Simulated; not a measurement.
**Molecular dynamics, with input and output: CH4OSSi (part 1 of 4)**

- system: CH4OSSi
- method: RKS r2SCAN-D4/def2-SVP

It belongs to a series of runs on one base structure; here: dynamics from the highest image of the converged band.

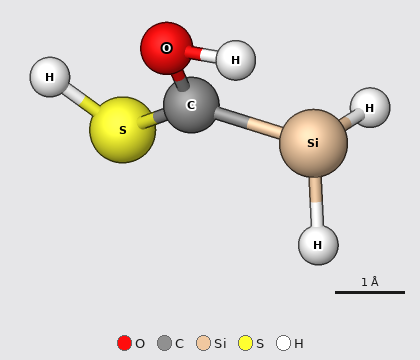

*The input geometry (ball-and-stick view, seen at a tilt).*

Bond lengths as drawn: C–O 1.28 Å, C–S 1.71 Å, C–Si 1.96 Å, H–O 1.21 Å, H–S 1.36 Å and H–Si 1.51 Å.

### Input
```yaml
crystal:
  periodic: [false, false, false]
  atoms:
    - { symbol: O, position_ang: [-1.373285, 0.525516, -0.354525] }
    - { symbol: C, position_ang: [-0.385298, -0.236543, -0.091667] }
    - { symbol: Si, position_ang: [1.040305, 1.007965, 0.435445] }
    - { symbol: S, position_ang: [-0.500004, -1.933329, -0.263071] }
    - { symbol: H, position_ang: [-0.755547, 1.512843, -0.036479] }
    - { symbol: H, position_ang: [2.045202, 0.752242, -0.668599] }
    - { symbol: H, position_ang: [1.735286, 0.377256, 1.621818] }
    - { symbol: H, position_ang: [-1.806668, -2.005951, -0.642925] }
basis:
  gaussian: { orbitals: def2-SVP }
hamiltonian:
  xc: r2scan
  dispersion: d4
md:
  timestep: 0.5
  n_steps: 200
  ensemble: nve
  temperature: 100.0
  initial_velocities: maxwell_boltzmann
  seed: 5551
```

Hardware: 2 threads of Intel Xeon (Sapphire Rapids), 16 GiB of memory available, shared host.

Run as:
```bash
dft run input.yaml --threads 2 --pin off --max-ram 3072MiB --backend cpu --events-out ev --progress --plain --runs-dir out
```

### What the program printed
```
Engine: dft, x86_64-unknown-linux-gnu
Functional definition: r2SCAN
  parameter k0 = 0.174
  parameter k1 = 0.065
  parameter a1 = 4.9479
  exchange = r2scan_x(k0 = k0, k1 = k1, a1 = a1)
  correlation = r2scan_c
934 factors; their error is unknown
mean field evaluation 1: about -21844.1002 eV, gradient 4.1e1 eV
mean field evaluation 2: about -21823.5602 eV, gradient 1.0e2 eV
mean field evaluation 4: about -21847.8365 eV, gradient 9.6e0 eV
mean field evaluation 8: about -21848.0516 eV, gradient 1.2e-1 eV
mean field evaluation 16: about -21847.9857 eV, gradient 9.3e-5 eV
mean field -21847.98568042 eV, -802.8986646588 hartree, gradient 2.8e-5 eV, S^2 0.000000; 0 other end points of the search recorded, 0 dependent functions left out
the calculation of the forces begins
reference -21847.98568922 eV, -802.8986649821 hartree; 24, 24 occupied and 60, 60 virtual orbitals, 934 factors
md step     0: t =     0.00 fs  T =   100.0 K  F+E_penalty+E_count = -21848.03029961 eV  E_kin = 0.077556 eV  conserved = -21847.95274361 eV  (28 SCF iters)
these checks for a lower state are left out or cut short: starts, cluster_reference, orbital_swaps, neighbouring_geometries, increment
934 factors; their error is unknown
mean field -21847.98535178 eV, -802.8986525815 hartree, gradient 1.0e-5 eV, S^2 0.000000; 0 other end points of the search recorded, 0 dependent functions left out
the calculation of the forces begins
reference -21847.98536058 eV, -802.8986529049 hartree; 24, 24 occupied and 60, 60 virtual orbitals, 934 factors
md step     1: t =     0.50 fs  T =    99.6 K  F+E_penalty+E_count = -21848.02998035 eV  E_kin = 0.077238 eV  conserved = -21847.95274275 eV  (33 SCF iters)
[... from here on the SCF iterations and repeated set-up lines of each step are left out, up to the last step ...]
md step     2: t =     1.00 fs  T =    98.4 K  F+E_penalty+E_count = -21848.02905636 eV  E_kin = 0.076319 eV  conserved = -21847.95273724 eV  (32 SCF iters)
md step     3: t =     1.50 fs  T =    96.6 K  F+E_penalty+E_count = -21848.02762071 eV  E_kin = 0.074893 eV  conserved = -21847.95272796 eV  (33 SCF iters)
md step     4: t =     2.00 fs  T =    94.3 K  F+E_penalty+E_count = -21848.02582684 eV  E_kin = 0.073111 eV  conserved = -21847.95271611 eV  (32 SCF iters)
md step     5: t =     2.50 fs  T =    91.8 K  F+E_penalty+E_count = -21848.02386967 eV  E_kin = 0.071167 eV  conserved = -21847.95270313 eV  (33 SCF iters)
md step     6: t =     3.00 fs  T =    89.3 K  F+E_penalty+E_count = -21848.02196342 eV  E_kin = 0.069273 eV  conserved = -21847.95269033 eV  (32 SCF iters)
md step     7: t =     3.50 fs  T =    87.2 K  F+E_penalty+E_count = -21848.02031968 eV  E_kin = 0.067641 eV  conserved = -21847.95267889 eV  (32 SCF iters)
md step     8: t =     4.00 fs  T =    85.7 K  F+E_penalty+E_count = -21848.01912761 eV  E_kin = 0.066458 eV  conserved = -21847.95267006 eV  (32 SCF iters)
md step     9: t =     4.50 fs  T =    84.9 K  F+E_penalty+E_count = -21848.01853717 eV  E_kin = 0.065872 eV  conserved = -21847.95266492 eV  (32 SCF iters)
md step    10: t =     5.00 fs  T =    85.1 K  F+E_penalty+E_count = -21848.01864593 eV  E_kin = 0.065982 eV  conserved = -21847.95266399 eV  (32 SCF iters)
md step    11: t =     5.50 fs  T =    86.2 K  F+E_penalty+E_count = -21848.01949026 eV  E_kin = 0.066823 eV  conserved = -21847.95266769 eV  (33 SCF iters)
md step    12: t =     6.00 fs  T =    88.1 K  F+E_penalty+E_count = -21848.02103890 eV  E_kin = 0.068362 eV  conserved = -21847.95267680 eV  (32 SCF iters)
md step    13: t =     6.50 fs  T =    90.9 K  F+E_penalty+E_count = -21848.02318733 eV  E_kin = 0.070496 eV  conserved = -21847.95269153 eV  (33 SCF iters)
md step    14: t =     7.00 fs  T =    94.2 K  F+E_penalty+E_count = -21848.02575640 eV  E_kin = 0.073045 eV  conserved = -21847.95271178 eV  (33 SCF iters)
md step    15: t =     7.50 fs  T =    97.7 K  F+E_penalty+E_count = -21848.02849689 eV  E_kin = 0.075760 eV  conserved = -21847.95273680 eV  (32 SCF iters)
md step    16: t =     8.00 fs  T =   101.0 K  F+E_penalty+E_count = -21848.03110703 eV  E_kin = 0.078343 eV  conserved = -21847.95276388 eV  (32 SCF iters)
md step    17: t =     8.50 fs  T =   103.8 K  F+E_penalty+E_count = -21848.03327553 eV  E_kin = 0.080488 eV  conserved = -21847.95278802 eV  (29 SCF iters)
md step    18: t =     9.00 fs  T =   105.7 K  F+E_penalty+E_count = -21848.03475732 eV  E_kin = 0.081955 eV  conserved = -21847.95280182 eV  (32 SCF iters)
md step    19: t =     9.50 fs  T =   106.6 K  F+E_penalty+E_count = -21848.03547987 eV  E_kin = 0.082683 eV  conserved = -21847.95279733 eV  (32 SCF iters)
md step    20: t =    10.00 fs  T =   106.9 K  F+E_penalty+E_count = -21848.03565090 eV  E_kin = 0.082881 eV  conserved = -21847.95276995 eV  (32 SCF iters)
md step    21: t =    10.50 fs  T =   107.1 K  F+E_penalty+E_count = -21848.03580968 eV  E_kin = 0.083086 eV  conserved = -21847.95272347 eV  (31 SCF iters)
md step    22: t =    11.00 fs  T =   108.4 K  F+E_penalty+E_count = -21848.03675265 eV  E_kin = 0.084080 eV  conserved = -21847.95267259 eV  (32 SCF iters)
md step    23: t =    11.50 fs  T =   111.7 K  F+E_penalty+E_count = -21848.03930141 eV  E_kin = 0.086662 eV  conserved = -21847.95263959 eV  (32 SCF iters)
md step    24: t =    12.00 fs  T =   117.8 K  F+E_penalty+E_count = -21848.04396834 eV  E_kin = 0.091324 eV  conserved = -21847.95264430 eV  (32 SCF iters)
md step    25: t =    12.50 fs  T =   126.3 K  F+E_penalty+E_count = -21848.05067052 eV  E_kin = 0.097978 eV  conserved = -21847.95269204 eV  (32 SCF iters)
md step    26: t =    13.00 fs  T =   136.5 K  F+E_penalty+E_count = -21848.05866388 eV  E_kin = 0.105895 eV  conserved = -21847.95276842 eV  (31 SCF iters)
md step    27: t =    13.50 fs  T =   146.9 K  F+E_penalty+E_count = -21848.06676940 eV  E_kin = 0.113924 eV  conserved = -21847.95284559 eV  (32 SCF iters)
md step    28: t =    14.00 fs  T =   155.9 K  F+E_penalty+E_count = -21848.07379776 eV  E_kin = 0.120902 eV  conserved = -21847.95289591 eV  (31 SCF iters)
md step    29: t =    14.50 fs  T =   162.6 K  F+E_penalty+E_count = -21848.07897164 eV  E_kin = 0.126068 eV  conserved = -21847.95290381 eV  (32 SCF iters)
md step    30: t =    15.00 fs  T =   166.7 K  F+E_penalty+E_count = -21848.08216842 eV  E_kin = 0.129299 eV  conserved = -21847.95286985 eV  (32 SCF iters)
md step    31: t =    15.50 fs  T =   169.1 K  F+E_penalty+E_count = -21848.08391873 eV  E_kin = 0.131112 eV  conserved = -21847.95280706 eV  (32 SCF iters)
md step    32: t =    16.00 fs  T =   170.8 K  F+E_penalty+E_count = -21848.08520979 eV  E_kin = 0.132475 eV  conserved = -21847.95273433 eV  (32 SCF iters)
md step    33: t =    16.50 fs  T =   173.5 K  F+E_penalty+E_count = -21848.08719183 eV  E_kin = 0.134522 eV  conserved = -21847.95267024 eV  (32 SCF iters)
md step    34: t =    17.00 fs  T =   178.3 K  F+E_penalty+E_count = -21848.09088059 eV  E_kin = 0.138250 eV  conserved = -21847.95263021 eV  (31 SCF iters)
md step    35: t =    17.50 fs  T =   186.0 K  F+E_penalty+E_count = -21848.09691070 eV  E_kin = 0.144286 eV  conserved = -21847.95262459 eV  (31 SCF iters)
md step    36: t =    18.00 fs  T =   196.9 K  F+E_penalty+E_count = -21848.10536932 eV  E_kin = 0.152711 eV  conserved = -21847.95265823 eV  (30 SCF iters)
md step    37: t =    18.50 fs  T =   210.2 K  F+E_penalty+E_count = -21848.11572401 eV  E_kin = 0.162995 eV  conserved = -21847.95272881 eV  (32 SCF iters)
md step    38: t =    19.00 fs  T =   224.4 K  F+E_penalty+E_count = -21848.12686724 eV  E_kin = 0.174041 eV  conserved = -21847.95282586 eV  (32 SCF iters)
md step    39: t =    19.50 fs  T =   237.7 K  F+E_penalty+E_count = -21848.13730280 eV  E_kin = 0.184376 eV  conserved = -21847.95292723 eV  (32 SCF iters)
md step    40: t =    20.00 fs  T =   248.2 K  F+E_penalty+E_count = -21848.14550192 eV  E_kin = 0.192500 eV  conserved = -21847.95300214 eV  (32 SCF iters)
md step    41: t =    20.50 fs  T =   254.5 K  F+E_penalty+E_count = -21848.15039370 eV  E_kin = 0.197377 eV  conserved = -21847.95301720 eV  (31 SCF iters)
md step    42: t =    21.00 fs  T =   256.5 K  F+E_penalty+E_count = -21848.15186461 eV  E_kin = 0.198911 eV  conserved = -21847.95295326 eV  (32 SCF iters)
md step    43: t =    21.50 fs  T =   255.5 K  F+E_penalty+E_count = -21848.15101369 eV  E_kin = 0.198189 eV  conserved = -21847.95282496 eV  (33 SCF iters)
md step    44: t =    22.00 fs  T =   254.3 K  F+E_penalty+E_count = -21848.14989165 eV  E_kin = 0.197206 eV  conserved = -21847.95268610 eV  (32 SCF iters)
md step    45: t =    22.50 fs  T =   255.4 K  F+E_penalty+E_count = -21848.15066454 eV  E_kin = 0.198057 eV  conserved = -21847.95260708 eV  (31 SCF iters)
md step    46: t =    23.00 fs  T =   260.3 K  F+E_penalty+E_count = -21848.15454903 eV  E_kin = 0.201916 eV  conserved = -21847.95263281 eV  (32 SCF iters)
md step    47: t =    23.50 fs  T =   268.7 K  F+E_penalty+E_count = -21848.16114806 eV  E_kin = 0.208398 eV  conserved = -21847.95275024 eV  (32 SCF iters)
md step    48: t =    24.00 fs  T =   278.2 K  F+E_penalty+E_count = -21848.16864388 eV  E_kin = 0.215746 eV  conserved = -21847.95289829 eV  (31 SCF iters)
md step    49: t =    24.50 fs  T =   285.9 K  F+E_penalty+E_count = -21848.17472082 eV  E_kin = 0.221714 eV  conserved = -21847.95300649 eV  (32 SCF iters)
md step    50: t =    25.00 fs  T =   289.6 K  F+E_penalty+E_count = -21848.17763665 eV  E_kin = 0.224602 eV  conserved = -21847.95303444 eV  (32 SCF iters)
md step    51: t =    25.50 fs  T =   288.7 K  F+E_penalty+E_count = -21848.17687110 eV  E_kin = 0.223890 eV  conserved = -21847.95298157 eV  (32 SCF iters)
md step    52: t =    26.00 fs  T =   284.0 K  F+E_penalty+E_count = -21848.17316942 eV  E_kin = 0.220294 eV  conserved = -21847.95287548 eV  (31 SCF iters)
md step    53: t =    26.50 fs  T =   277.7 K  F+E_penalty+E_count = -21848.16814197 eV  E_kin = 0.215390 eV  conserved = -21847.95275236 eV  (31 SCF iters)
md step    54: t =    27.00 fs  T =   272.1 K  F+E_penalty+E_count = -21848.16370055 eV  E_kin = 0.211056 eV  conserved = -21847.95264472 eV  (32 SCF iters)
md step    55: t =    27.50 fs  T =   269.4 K  F+E_penalty+E_count = -21848.16153673 eV  E_kin = 0.208961 eV  conserved = -21847.95257598 eV  (29 SCF iters)
md step    56: t =    28.00 fs  T =   271.0 K  F+E_penalty+E_count = -21848.16273609 eV  E_kin = 0.210176 eV  conserved = -21847.95256014 eV  (31 SCF iters)
md step    57: t =    28.50 fs  T =   277.1 K  F+E_penalty+E_count = -21848.16754665 eV  E_kin = 0.214945 eV  conserved = -21847.95260203 eV  (31 SCF iters)
md step    58: t =    29.00 fs  T =   287.0 K  F+E_penalty+E_count = -21848.17530476 eV  E_kin = 0.222609 eV  conserved = -21847.95269603 eV  (31 SCF iters)
md step    59: t =    29.50 fs  T =   298.8 K  F+E_penalty+E_count = -21848.18454152 eV  E_kin = 0.231719 eV  conserved = -21847.95282262 eV  (32 SCF iters)
md step    60: t =    30.00 fs  T =   309.9 K  F+E_penalty+E_count = -21848.19331508 eV  E_kin = 0.240369 eV  conserved = -21847.95294597 eV  (31 SCF iters)
md step    61: t =    30.50 fs  T =   318.2 K  F+E_penalty+E_count = -21848.19978953 eV  E_kin = 0.246771 eV  conserved = -21847.95301807 eV  (31 SCF iters)
md step    62: t =    31.00 fs  T =   322.3 K  F+E_penalty+E_count = -21848.20297104 eV  E_kin = 0.249974 eV  conserved = -21847.95299713 eV  (31 SCF iters)
md step    63: t =    31.50 fs  T =   322.9 K  F+E_penalty+E_count = -21848.20331465 eV  E_kin = 0.250438 eV  conserved = -21847.95287662 eV  (31 SCF iters)
md step    64: t =    32.00 fs  T =   322.4 K  F+E_penalty+E_count = -21848.20276727 eV  E_kin = 0.250059 eV  conserved = -21847.95270823 eV  (32 SCF iters)
md step    65: t =    32.50 fs  T =   324.1 K  F+E_penalty+E_count = -21848.20394395 eV  E_kin = 0.251357 eV  conserved = -21847.95258735 eV  (32 SCF iters)
md step    66: t =    33.00 fs  T =   330.2 K  F+E_penalty+E_count = -21848.20868392 eV  E_kin = 0.256089 eV  conserved = -21847.95259540 eV  (32 SCF iters)
md step    67: t =    33.50 fs  T =   340.5 K  F+E_penalty+E_count = -21848.21684970 eV  E_kin = 0.264112 eV  conserved = -21847.95273772 eV  (32 SCF iters)
md step    68: t =    34.00 fs  T =   352.4 K  F+E_penalty+E_count = -21848.22625756 eV  E_kin = 0.273320 eV  conserved = -21847.95293769 eV  (32 SCF iters)
md step    69: t =    34.50 fs  T =   362.0 K  F+E_penalty+E_count = -21848.23382893 eV  E_kin = 0.280738 eV  conserved = -21847.95309122 eV  (32 SCF iters)
md step    70: t =    35.00 fs  T =   366.2 K  F+E_penalty+E_count = -21848.23716124 eV  E_kin = 0.284028 eV  conserved = -21847.95313274 eV  (32 SCF iters)
md step    71: t =    35.50 fs  T =   364.2 K  F+E_penalty+E_count = -21848.23555127 eV  E_kin = 0.282491 eV  conserved = -21847.95306001 eV  (32 SCF iters)
md step    72: t =    36.00 fs  T =   357.4 K  F+E_penalty+E_count = -21848.23007225 eV  E_kin = 0.277155 eV  conserved = -21847.95291680 eV  (31 SCF iters)
md step    73: t =    36.50 fs  T =   348.4 K  F+E_penalty+E_count = -21848.22293098 eV  E_kin = 0.270170 eV  conserved = -21847.95276084 eV  (31 SCF iters)
md step    74: t =    37.00 fs  T =   340.3 K  F+E_penalty+E_count = -21848.21656983 eV  E_kin = 0.263928 eV  conserved = -21847.95264176 eV  (29 SCF iters)
md step    75: t =    37.50 fs  T =   335.6 K  F+E_penalty+E_count = -21848.21287009 eV  E_kin = 0.260278 eV  conserved = -21847.95259172 eV  (32 SCF iters)
md step    76: t =    38.00 fs  T =   335.2 K  F+E_penalty+E_count = -21848.21262199 eV  E_kin = 0.259997 eV  conserved = -21847.95262455 eV  (32 SCF iters)
md step    77: t =    38.50 fs  T =   338.6 K  F+E_penalty+E_count = -21848.21530324 eV  E_kin = 0.262569 eV  conserved = -21847.95273412 eV  (32 SCF iters)
md step    78: t =    39.00 fs  T =   343.4 K  F+E_penalty+E_count = -21848.21919037 eV  E_kin = 0.266298 eV  conserved = -21847.95289208 eV  (32 SCF iters)
md step    79: t =    39.50 fs  T =   346.6 K  F+E_penalty+E_count = -21848.22183905 eV  E_kin = 0.268793 eV  conserved = -21847.95304565 eV  (32 SCF iters)
md step    80: t =    40.00 fs  T =   345.3 K  F+E_penalty+E_count = -21848.22094214 eV  E_kin = 0.267817 eV  conserved = -21847.95312536 eV  (32 SCF iters)
md step    81: t =    40.50 fs  T =   338.3 K  F+E_penalty+E_count = -21848.21540983 eV  E_kin = 0.262338 eV  conserved = -21847.95307137 eV  (32 SCF iters)
md step    82: t =    41.00 fs  T =   326.7 K  F+E_penalty+E_count = -21848.20623318 eV  E_kin = 0.253353 eV  conserved = -21847.95288067 eV  (32 SCF iters)
md step    83: t =    41.50 fs  T =   314.4 K  F+E_penalty+E_count = -21848.19646378 eV  E_kin = 0.243829 eV  conserved = -21847.95263486 eV  (32 SCF iters)
md step    84: t =    42.00 fs  T =   306.2 K  F+E_penalty+E_count = -21848.18991793 eV  E_kin = 0.237445 eV  conserved = -21847.95247245 eV  (32 SCF iters)
md step    85: t =    42.50 fs  T =   305.1 K  F+E_penalty+E_count = -21848.18908512 eV  E_kin = 0.236590 eV  conserved = -21847.95249504 eV  (32 SCF iters)
md step    86: t =    43.00 fs  T =   310.7 K  F+E_penalty+E_count = -21848.19361624 eV  E_kin = 0.240929 eV  conserved = -21847.95268692 eV  (31 SCF iters)
md step    87: t =    43.50 fs  T =   319.3 K  F+E_penalty+E_count = -21848.20056001 eV  E_kin = 0.247633 eV  conserved = -21847.95292680 eV  (31 SCF iters)
md step    88: t =    44.00 fs  T =   326.3 K  F+E_penalty+E_count = -21848.20616892 eV  E_kin = 0.253087 eV  conserved = -21847.95308212 eV  (32 SCF iters)
md step    89: t =    44.50 fs  T =   328.6 K  F+E_penalty+E_count = -21848.20791934 eV  E_kin = 0.254828 eV  conserved = -21847.95309118 eV  (32 SCF iters)
md step    90: t =    45.00 fs  T =   325.6 K  F+E_penalty+E_count = -21848.20551519 eV  E_kin = 0.252540 eV  conserved = -21847.95297550 eV  (32 SCF iters)
md step    91: t =    45.50 fs  T =   319.5 K  F+E_penalty+E_count = -21848.20062880 eV  E_kin = 0.247827 eV  conserved = -21847.95280186 eV  (32 SCF iters)
md step    92: t =    46.00 fs  T =   313.7 K  F+E_penalty+E_count = -21848.19589987 eV  E_kin = 0.243259 eV  conserved = -21847.95264121 eV  (32 SCF iters)
md step    93: t =    46.50 fs  T =   311.1 K  F+E_penalty+E_count = -21848.19382592 eV  E_kin = 0.241281 eV  conserved = -21847.95254445 eV  (29 SCF iters)
md step    94: t =    47.00 fs  T =   313.8 K  F+E_penalty+E_count = -21848.19592953 eV  E_kin = 0.243392 eV  conserved = -21847.95253778 eV  (32 SCF iters)
md step    95: t =    47.50 fs  T =   322.0 K  F+E_penalty+E_count = -21848.20231868 eV  E_kin = 0.249695 eV  conserved = -21847.95262367 eV  (32 SCF iters)
md step    96: t =    48.00 fs  T =   333.8 K  F+E_penalty+E_count = -21848.21164555 eV  E_kin = 0.258865 eV  conserved = -21847.95278101 eV  (32 SCF iters)
md step    97: t =    48.50 fs  T =   346.2 K  F+E_penalty+E_count = -21848.22146259 eV  E_kin = 0.268499 eV  conserved = -21847.95296327 eV  (32 SCF iters)
md step    98: t =    49.00 fs  T =   355.7 K  F+E_penalty+E_count = -21848.22898286 eV  E_kin = 0.275880 eV  conserved = -21847.95310262 eV  (32 SCF iters)
md step    99: t =    49.50 fs  T =   359.8 K  F+E_penalty+E_count = -21848.23215897 eV  E_kin = 0.279032 eV  conserved = -21847.95312746 eV  (32 SCF iters)
md step   100: t =    50.00 fs  T =   358.1 K  F+E_penalty+E_count = -21848.23076624 eV  E_kin = 0.277764 eV  conserved = -21847.95300214 eV  (33 SCF iters)
md step   101: t =    50.50 fs  T =   353.4 K  F+E_penalty+E_count = -21848.22688710 eV  E_kin = 0.274119 eV  conserved = -21847.95276853 eV  (32 SCF iters)
md step   102: t =    51.00 fs  T =   350.3 K  F+E_penalty+E_count = -21848.22420281 eV  E_kin = 0.271655 eV  conserved = -21847.95254812 eV  (32 SCF iters)
md step   103: t =    51.50 fs  T =   352.8 K  F+E_penalty+E_count = -21848.22612466 eV  E_kin = 0.273651 eV  conserved = -21847.95247369 eV  (31 SCF iters)
md step   104: t =    52.00 fs  T =   362.6 K  F+E_penalty+E_count = -21848.23380825 eV  E_kin = 0.281218 eV  conserved = -21847.95258985 eV  (31 SCF iters)
md step   105: t =    52.50 fs  T =   377.4 K  F+E_penalty+E_count = -21848.24549020 eV  E_kin = 0.292672 eV  conserved = -21847.95281770 eV  (33 SCF iters)
md step   106: t =    53.00 fs  T =   392.8 K  F+E_penalty+E_count = -21848.25766114 eV  E_kin = 0.304643 eV  conserved = -21847.95301859 eV  (32 SCF iters)
md step   107: t =    53.50 fs  T =   404.9 K  F+E_penalty+E_count = -21848.26714999 eV  E_kin = 0.314057 eV  conserved = -21847.95309297 eV  (32 SCF iters)
md step   108: t =    54.00 fs  T =   412.2 K  F+E_penalty+E_count = -21848.27267781 eV  E_kin = 0.319651 eV  conserved = -21847.95302650 eV  (32 SCF iters)
md step   109: t =    54.50 fs  T =   415.5 K  F+E_penalty+E_count = -21848.27514937 eV  E_kin = 0.322279 eV  conserved = -21847.95287050 eV  (32 SCF iters)
md step   110: t =    55.00 fs  T =   418.0 K  F+E_penalty+E_count = -21848.27691333 eV  E_kin = 0.324215 eV  conserved = -21847.95269798 eV  (32 SCF iters)
```

Time and hardware: the r2SCAN-D4/def2-SVP dynamics run behind this (8 atoms in its input) took 4.6 min on 2 threads of Intel Xeon Platinum 8488C (Sapphire Rapids). The machine was shared, and the program was a development build.
